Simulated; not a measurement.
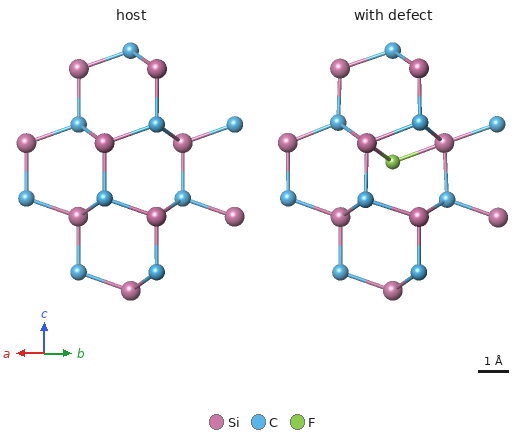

Left: perfect SiC. Right: the same region with one point defect, after relaxing the atoms in a supercell of 96 sites. Style: ball-and-stick. Shown: the atoms within 4.6 Å of one point, in a slice 4.2 Å thick across the line of sight, along [110].

Method: DFT, PBEsol, PAW, plane waves. (plane-wave cutoff 420 eV; k-point mesh 1 × 1 × 1; mesh shifted by (0.25, 0.25, 0.25); no spin polarisation) Fermi-Dirac smearing of 0.01 eV. A uniform background neutralises the charged cell. The axes drawn are those of the host's conventional cell.

> Which defect is it?

An extra fluorine atom is put between the host's atoms (an interstitial).

The charge state of the cell is +1.

> What does the relaxation do around it?

The F atom starts with 1 C at 1.64 Å, 1 Si at 1.64 Å around its place and ends with 3 Si at 1.87 to 1.88 Å. Of the host's atoms, a carbon atom moves furthest from its site, by 0.11 Å. The F atom itself moves 0.52 Å from where it was put.

Limits of the set-up: the cell is charged, on a uniform background, and energies carry no finite-size correction.

Run time: the PBEsol relaxation behind this (97 atoms in its input) took 1.7 min of wall time on 7 threads of Arm Neoverse V2. Launch command: `dft run in.yaml --threads 7 --pin off --max-ram 13300MiB --runs-dir r --events-out ev --progress --plain`. The machine was shared, so the time is rough. The program was a development build.
